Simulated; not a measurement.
CmI

The calculation's input:

```
crystal:
  lattice:
    - [3.7395029541, 0.0, 0.0]
    - [-1.8697514771, 3.2385045558, 0.0]
    - [0.0, 0.0, 9.4409186876]
  atoms:
    - { symbol: Cm, position: [0.0, 0.0, 0.0], spin: 7.38 }
    - { symbol: Cm, position: [0.0, 0.0, 0.5], spin: 7.38 }
    - { symbol: I, position: [0.3333333333, 0.6666666667, 0.25] }
    - { symbol: I, position: [0.6666666667, 0.3333333333, 0.75] }
basis:
  ecutwfc: 420
  ecutrho_ratio: 4
kpoints:
  mp_grid: { grid: [10, 10, 4] }
  band_path:
    path:
      - [[0.0, 0.0, 0.0], [0.5, 0.0, 0.0], [0.33333333, 0.33333333, 0.0], [0.0, 0.0, 0.0], [0.0, 0.0, 0.5], [0.5, 0.0, 0.5], [0.33333333, 0.33333333, 0.5], [0.0, 0.0, 0.5]]
      - [[0.5, 0.0, 0.5], [0.5, 0.0, 0.0]]
      - [[0.33333333, 0.33333333, 0.5], [0.33333333, 0.33333333, 0.0]]
    npoints: 14
hamiltonian:
  xc: pbesol
scf:
  occupations: { method: gaussian, width: 0.05 }
  lower_state_search: "off"
  n_extra_bands: 29
output:
  forces: true
  stress: true
  eigenvalues: true
  populations: true
  hubbard: { sites: [{ species: Cm, l: f }] }
  dos: { projected: true, de: 0.02, nscf_kmesh: { grid: [15, 15, 6] } }
  bader: false
  write_density: true
  write_potential: true
  elf: true
  volumetric_format: npy
magnetization:
  spin_polarized: true
checkpoint:
  read: start.run
  write: ck
  compress: false
  write_wavefunctions: false
  write_every: 100000
```

Launched as:

```sh
dft run input.yaml --threads 4 --pin off --max-ram 4096MiB --backend cpu --events-out ev --progress --plain --runs-dir out
```

Below, planes, directions and counts refer to the conventional cell (a = 3.74 Å, b = 3.74 Å, c = 9.44 Å, α = 90.00°, β = 90.00°, γ = 120.00°).

Space group P6₃/mmc; started from the LaI prototype, which need not be the ambient phase; the SCF solution may not be the lowest one; no Hubbard U on the f states and no spin–orbit coupling; spin-polarised.

Method: DFT PBEsol, scalar-relativistic, plane waves, PAW.

Core electrons are frozen (PAW), and the valence fields are smoothed inside the atomic spheres.

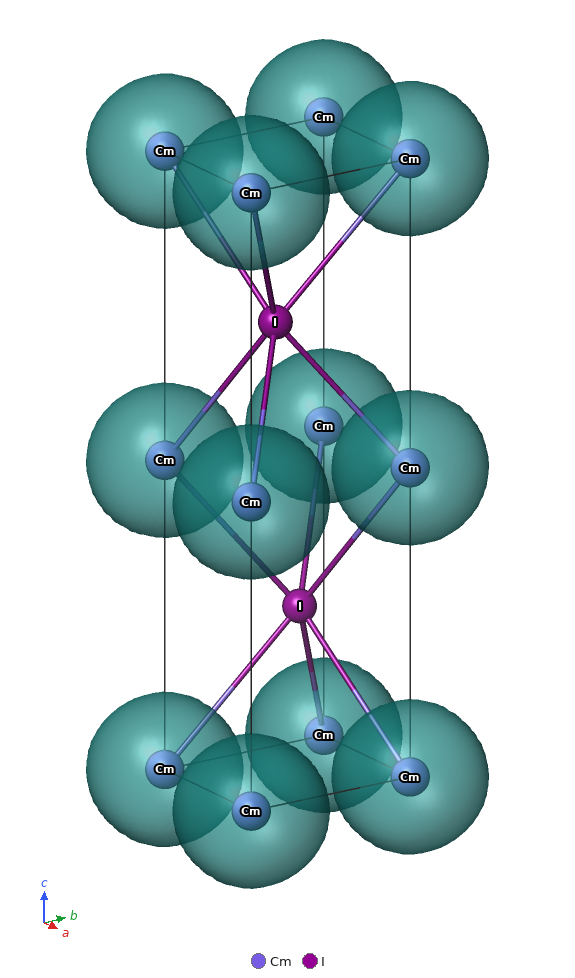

Figure 1. Isosurface of the spin density at +0.1 e/Å³ (teal), seen at an oblique angle. Sticks mark near contacts.

Which atoms carry the moments, and with what signs?

Answer. The largest spin moments sit on Cm: +6.7 μB (×2) in one cell of 4 atoms: parallel moments (a ferromagnetic arrangement) in this solution. The cell of the calculation (4 atoms) carries 14.0 μB of net spin moment.

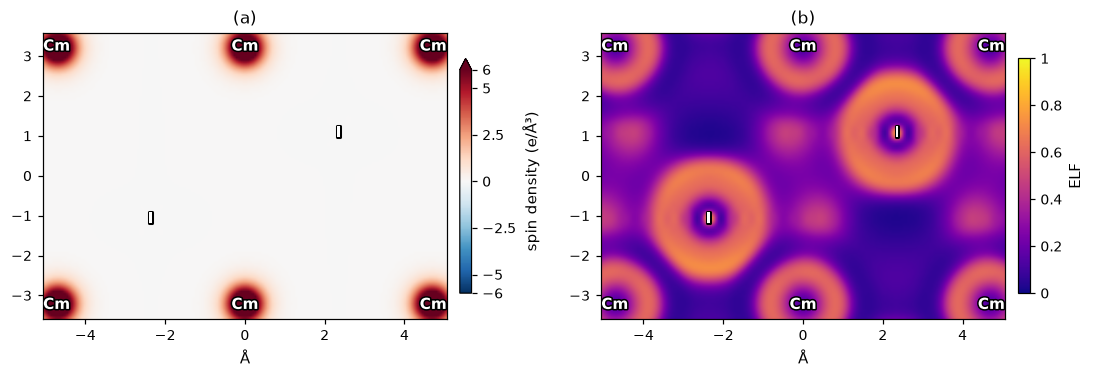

Figure 2. (a) spin density (up minus down); (b) electron localisation function on the (110) plane of the conventional cell.

Describe what can be read from this map.

Answer. The section cuts through Cm and I sites. Cm–I (3.20 Å): the ELF is about 0.20 at the midpoint (no shared electron pair shows on this line). The features right at Cm lie inside the PAW spheres, where the map follows smoothed inner orbitals and isn't to be read closely.

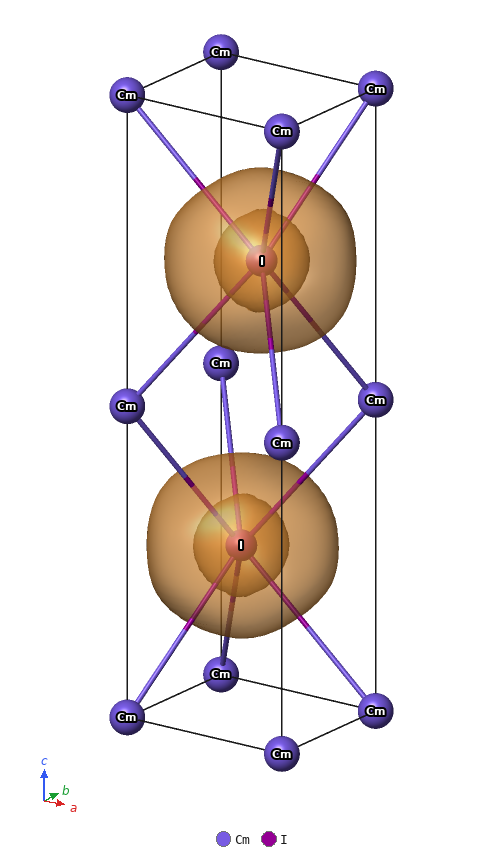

Figure 3. Isosurface of the electron localisation function at 0.55 (orange), seen slightly off an axis. Core shells and regions of very low density are left out. Sticks mark near contacts.

Where are the electrons localised?

Answer. At this value the surface marks out two regions wrapped around I (the valence shell of each), counted in one cell of 4 atoms. Any copies at cell faces, edges or corners count once.

A run of the calculation behind this (4 atoms in its input, 3 SCF iterations) needed 20 s on 4 threads of Intel Xeon 6975P-C (Granite Rapids), with a peak memory of 1.2 GiB. The host was shared, and the program was a development build.
